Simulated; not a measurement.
Hf2Sb4Pb

The calculation's input:

```
crystal:
  lattice:
    - [-3.43794531, 3.43794531, 4.2283916]
    - [3.43794531, -3.43794531, 4.2283916]
    - [3.43794531, 3.43794531, -4.2283916]
  atoms:
    - { symbol: Hf, position: [0.75, 0.25, 0.5] }
    - { symbol: Hf, position: [0.25, 0.75, 0.5] }
    - { symbol: Sb, position: [0.22018335, 0.22018335, 0.44036671] }
    - { symbol: Sb, position: [0.77981664, 0.77981664, 0.55963329] }
    - { symbol: Sb, position: [0.22018336, 0.77981664, 0.0] }
    - { symbol: Sb, position: [0.77981664, 0.22018336, 0.0] }
    - { symbol: Pb, position: [0.0, 0.0, 0.0] }
kpoints:
  mp_grid: { grid: [4, 4, 4] }
hamiltonian:
  xc: pbesol
scf:
  occupations: { method: fermi_dirac, width: 0.03 }
relax:
  f_tol: 0.01
  cell: {}
  max_steps: 120
output:
  write_density: true
  write_potential: true
  elf: true
  volumetric_format: npy
```

Launched as:

```sh
dft run input.yaml --threads 4 --pin off --max-ram 4608MiB --backend cpu --events-out ev --progress --plain --runs-dir out
```

Below, planes, directions and counts refer to the conventional cell (a = 7.66 Å, b = 7.66 Å, c = 6.00 Å, α = 90.00°, β = 90.00°, γ = 90.00°).

The fields are those of the run's last geometry, not of the input's.

Space group I4/mmm; a cell that goes back to a database of computed crystals (as listed there, or changed since), not necessarily the ambient phase; started from the Na2H4Pd-139 prototype, which need not be the ambient phase.

These are results of an electronic-structure code, DFT, PBEsol, plane waves, PAW, not measurements.

Predict the valence pseudo-density and electron localisation function between the atoms.

Answer. Sb–Pb (3.10 Å): ρ at the midpoint is about 0.22 e/Å³; the ELF is about 0.35 at the midpoint.

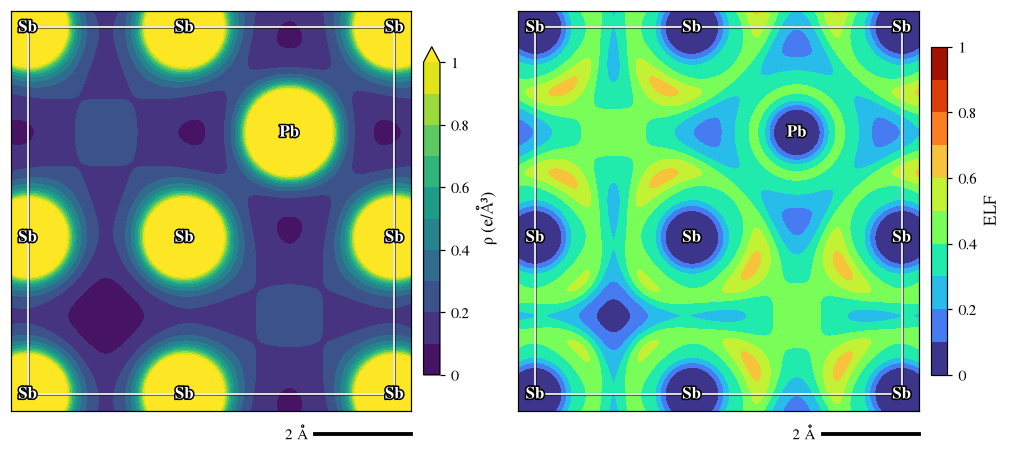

Computed valence pseudo-density and electron localisation function on the (001) plane of the conventional cell, in this order. 

The density is the valence pseudo-density of a PAW calculation; it isn't the true density close to the nuclei.

The PBEsol relaxation behind this (7 atoms in its input) took 31 s of wall time on 4 threads of Intel Xeon 6975P-C (Granite Rapids), with a peak memory of 0.85 GiB. The host was shared, and the program was a development build.
